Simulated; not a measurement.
# Hf₂CO₂: electron bands

A single layer of Hf₂CO₂ with a hexagonal cell, 4.6 Å from its lowest to its highest nuclei, a = 3.230 Å in the plane. The plot shows bands calculated with the PBEsol functional (a plane-wave cutoff of 420 eV and 6 × 6 × 1 k-points). Dots are the computed points. Zero is the top of the valence band.

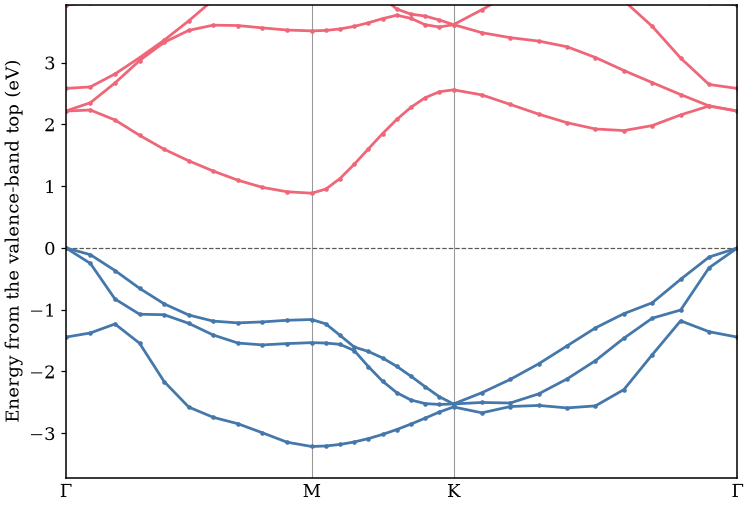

On the lines shown, the highest filled state is at Γ, the lowest empty one at M. The gap between them is 0.89 eV and indirect; the smallest vertical gap is 2.04 eV, at M. The uppermost set of filled bands, three in number, spans 3.2 eV on these lines. Spin–orbit coupling is left out.

| point | highest filled (eV) | lowest empty (eV) | difference (eV) |
| --- | --- | --- | --- |
| Γ | 0.00 | 2.21 | 2.21 |
| M | −1.16 | 0.89 | 2.04 |
| K | −2.53 | 2.56 | 5.08 |

Measured cost: 5.2 s on 4 threads of Arm Neoverse V1, shared host (SCF and bands, PBEsol, Hf2CO2, 5 atoms, k-mesh 6×6×1, cutoff 420 eV).
